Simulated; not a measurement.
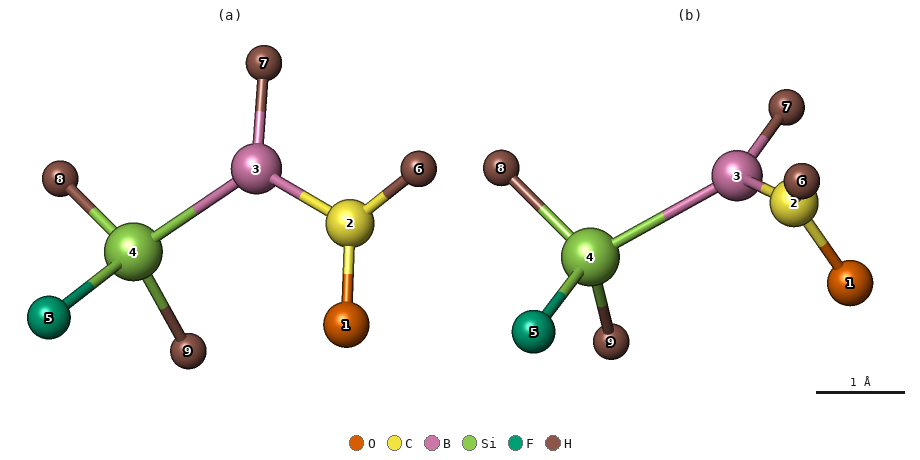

The structure of CH4BFOSi (coarse preliminary run) before (left) and after (right) a relaxation, at one scale.

The picture is a ball-and-stick view, seen at a tilt.

The start comes from a force field.

Theory: RKS PBE-D4/def2-SVP.

Input
```yaml
crystal:
  periodic: [false, false, false]
  atoms:
    - {symbol: O, position_ang: [-1.420800, 0.958400, 1.213500]}
    - {symbol: C, position_ang: [-0.269900, 1.200100, 1.164800]}
    - {symbol: B, position_ang: [0.622800, 0.355100, 0.215200]}
    - {symbol: Si, position_ang: [0.003000, -1.035600, -0.912000]}
    - {symbol: F, position_ang: [-1.187400, -0.383700, -1.995600]}
    - {symbol: H, position_ang: [0.169900, 1.992000, 1.787000]}
    - {symbol: H, position_ang: [1.844500, 0.565500, 0.215600]}
    - {symbol: H, position_ang: [1.058200, -1.657800, -1.674900]}
    - {symbol: H, position_ang: [-0.731900, -2.040300, -0.030900]}
basis:
  gaussian: {orbitals: def2-SVP}
hamiltonian: {xc: pbe, dispersion: d4}
relax: {f_tol: 0.03, max_steps: 200}
```

Launched with:
```bash
dft run in.yaml --threads 2 --pin off --events-out ev --progress --plain --max-ram 4352MiB
```

What changed between the two?

Answer. After 15 accepted moves (17 points after the start) the energy has fallen by 101.4 kJ/mol. Largest force component: 5 eV/Å at the start, 0.013 eV/Å at the end. The line search rejected the trial steps at points 3, 10 of the run, counted from 0. H6 moves most after the best rigid fit: 1.24 Å. By element the largest moves are H 1.24 Å, O 0.87 Å, C 0.37 Å, F 0.34 Å, B 0.32 Å, Si 0.09 Å. Some distances before and after: O1–B3 2.353 → 1.959 Å, B3–Si4 1.894 → 2.007 Å, Si4–F5 1.737 → 1.651 Å, O1–C2 1.177 → 1.245 Å. Among the angles between lasting bonds that change: O1–C2–B3 118.4° → 89.3°, B3–C2–H6 120.5° → 147.8°, B3–Si4–H9 107.3° → 112.6°. Among other motions, groups turn about C2–B3 by about 90°, B3–Si4 by about 50°. Cost: 41 s on 2 threads of Arm Neoverse V1, on a shared host.
